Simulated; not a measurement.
**TaAl3O: what a guessed cell relaxes into**

Aim: relax a trial structure of TaAl3O and see where it ends.

Method: DFT PBE, scalar-relativistic, plane waves, PAW.

1 further run of the same task is left out (it didn't finish).

**1. The system as given**

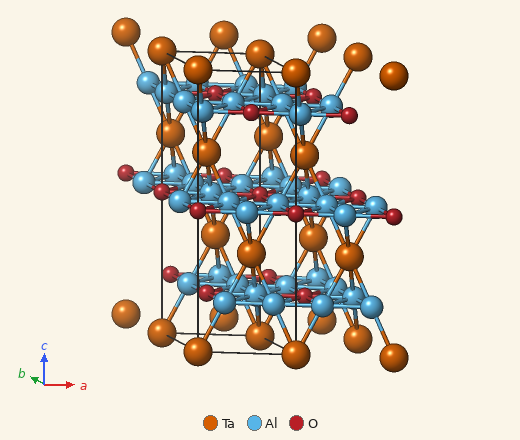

The starting structure, seen slightly off an axis (tantalum orange, aluminium blue, oxygen red). 2×2×1 cells are drawn. Atoms on the faces are drawn again on the opposite ones. The cell drawn here is the conventional one.

As a file:

```
Ta Al O
1.0
     2.25643    1.30275    4.37031
    -2.25643    1.30275    4.37031
     0.00000   -2.60550    4.37031
Ta Al O
1 3 1
Direct
  0.00000 0.00000 0.00000
  0.00000 0.00000 0.50000
  0.50000 0.00000 0.00000
  0.00000 0.50000 0.00000
  0.50000 0.50000 0.50000
```

The cell is invented: random cell by space group and Wyckoff sites (R-3m, No. 166). Its size is a rough estimate.

**2. Probe: one point on a coarse mesh**

File input.yaml:

```yaml
crystal:
  lattice:
    - [2.25642878, 1.30274976, 4.37030928]
    - [-2.25642878, 1.30274976, 4.37030928]
    - [0.0, -2.60549952, 4.37030928]
  atoms:
    - { symbol: Ta, position: [0.0, 0.0, 0.0] }
    - { symbol: Al, position: [0.0, 0.0, 0.5] }
    - { symbol: Al, position: [0.5, 0.0, 0.0] }
    - { symbol: Al, position: [0.0, 0.5, 0.0] }
    - { symbol: O, position: [0.5, 0.5, 0.5] }
basis:
  ecutwfc: 420
kpoints:
  mp_grid: { grid: [6, 6, 6] }
hamiltonian:
  xc: pbe
scf:
  occupations: { method: gaussian, width: 0.1 }
  lower_state_search: "off"
output:
  forces: true
  stress: true
  eigenvalues: true
```

The run is started by

```
$ dft run input.yaml --threads 1 --pin off --max-ram 2560MiB --backend cpu --events-out ev --progress --plain --runs-dir out
```

What it wrote (excerpt; [...] marks lines left out):

```text
Warning: RAYON_NUM_THREADS=1 ignored (pool sized by the plan → 1); use --threads N
[...]
Pseudopotentials: kind: paw
Pseudopotential: Ta, paw, valence charge 13, recommended cutoff 420 eV (normal), Ta.paw
Pseudopotential: Al, paw, valence charge 3, recommended cutoff 420 eV (normal), Al.paw
Pseudopotential: O, paw, valence charge 6, recommended cutoff 420 eV (normal), O.paw
Functional definition: PBE
[...]
Crystal: 5 atoms, lattice volume = 77.081 Å³
Basis set: ecut = 420 eV, 1533 PW (Γ), exchange–correlation on 72×72×72 points (8 copies of the dense FFT grid, shifted against one another)
Bands: 19, of which v1, the nominal top of the filled ones, is band 14 counted from 1 (13 counted from 0)
Symmetry: 12 space group operations
[...]
Fermi energy:    9.943152 eV
[...]
--- Forces (eV/Å), atoms counted from 1 ---
  atom   1  Ta     0.00000000     0.00000000     0.00000000
  atom   2  Al    -0.00000000     0.00000000    -0.00000000
  atom   3  Al     0.00000000     0.00000000    -0.00000000
  atom   4  Al     0.00000000    -0.00000000     0.00000000
  atom   5  O     -0.00000000     0.00000000     0.00000000
[...]
--- Stress (GPa, compression-positive) ---
       35.482302       0.000000      -0.000000
        0.000000      35.482302       0.000000
       -0.000000       0.000000      27.124568
  P = ⅓ Tr σ = 32.6964 GPa (326.964 kbar)
--- Band table (eV; the first three rows and the last of 32) ---
  k-point 0: bands = ["-57.9100", "-24.6231", "-24.6231", "-24.3495", "-9.4121", "0.3327", "3.4669", "3.4669", "5.3711", "6.1812", "7.1790", "7.1790", "7.8314", "9.6947", "9.7178", "9.7178", "11.7306", "13.8019", "13.8019"]
[...]
```

Run time: 3.7 s. Hardware: 1 thread of Arm Neoverse V1, shared host; peak memory 0.35 GiB.

From the probe: pressure 32.7 GPa, largest force 0.00 eV/Å, gap on this mesh none (metal). A cheap, loose relaxation comes first.

**3. Spin check on a coarse mesh**

input.yaml, as its differences from that of step 2:

```diff
@@ -6,3 +6,3 @@
   atoms:
-    - { symbol: Ta, position: [0.0, 0.0, 0.0] }
+    - { symbol: Ta, position: [0.0, 0.0, 0.0], spin: 1.0 }
     - { symbol: Al, position: [0.0, 0.0, 0.5] }
@@ -24 +24,4 @@
   eigenvalues: true
+  populations: true
+magnetization:
+  spin_polarized: true
```

The run is started by

```
$ dft run input.yaml --threads 1 --pin off --max-ram 2560MiB --backend cpu --events-out ev --progress --plain --runs-dir out
```

What it wrote (excerpt; [...] marks lines left out):

```text
[...]
SCF converged after 16 iterations
Magnetization: -0.0000 μB (14.0000 up, 14.0000 down)
Absolute magnetization: 0.0000 μB (∫|ρ↑−ρ↓|, with the PAW one-centre terms)
Spin contamination: 0.0000 ħ² per cell (⟨S²⟩ above its minimum at these occupations)
[...]
--- Löwdin populations: 5 sites ---
  site symbol       q [e]    m [muB]
     0     Ta     12.8078    -0.0000
     1     Al      2.7183     0.0000
     2     Al      2.7183     0.0000
     3     Al      2.7183     0.0000
     4      O      6.7155    -0.0000
  spilling = 0.011498 (of n_electrons = 28.000000)
```

Run time: 15 s. Hardware: 1 thread of Arm Neoverse V1, shared host; peak memory 0.4 GiB.

By site:

```
atom  Löwdin electrons
 Ta1             12.81
 Al2              2.72
 Al3              2.72
 Al4              2.72
  O5              6.72
```

The Löwdin counts miss 0.32 of the 28 electrons, which the atomic orbitals do not span, so they are no charges.

The same cell is solved with trial moments on Ta. The largest site moment that stays is 0.00 μB and the cell's total 0.00 μB. The workflow keeps spin only above 0.25 μB on a site, so the next run goes without spin.

[end of part 1 of 3]
